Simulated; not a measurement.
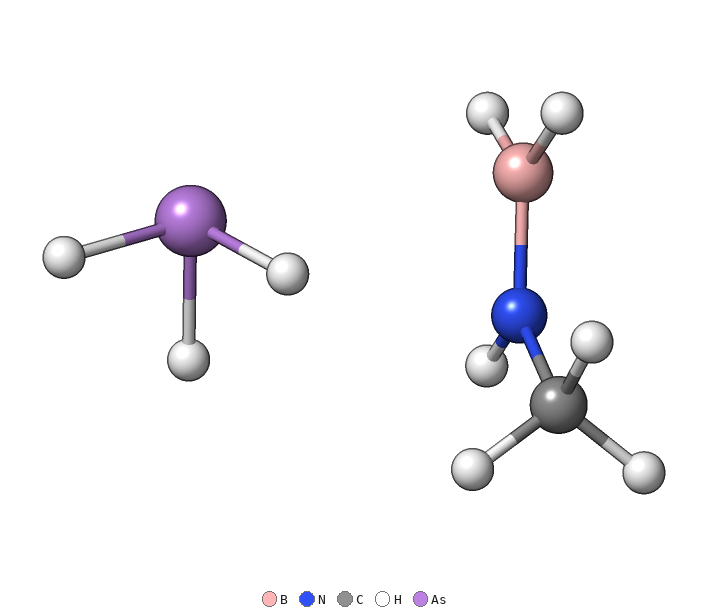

Sticks follow a distance rule. Harmonic vibrations computed with RKS PBE0-D4/def2-TZVP at a stationary point of the same level.

Question: How many imaginary frequencies does it have?

Answer: A minimum: no imaginary frequency, and the lowest mode lies at 32 cm⁻¹.

Question: List the wavenumbers.

Answer: 33 modes: 32, 51, 65, 67, 135, 137, 191, 401, 443, 811, 896, 920, 992, 992, 1015, 1019, 1149, 1172, 1203, 1344, 1452, 1485, 1489, 1556, 2207, 2222, 2231, 2569, 2654, 3034, 3089, 3145, 3615 cm⁻¹.

The PBE0-D4/def2-TZVP vibrational analysis behind this (13 atoms in its input) took 87 s of wall time on 8 threads of Arm Neoverse V2. The host was shared with other jobs. The program was a development build.
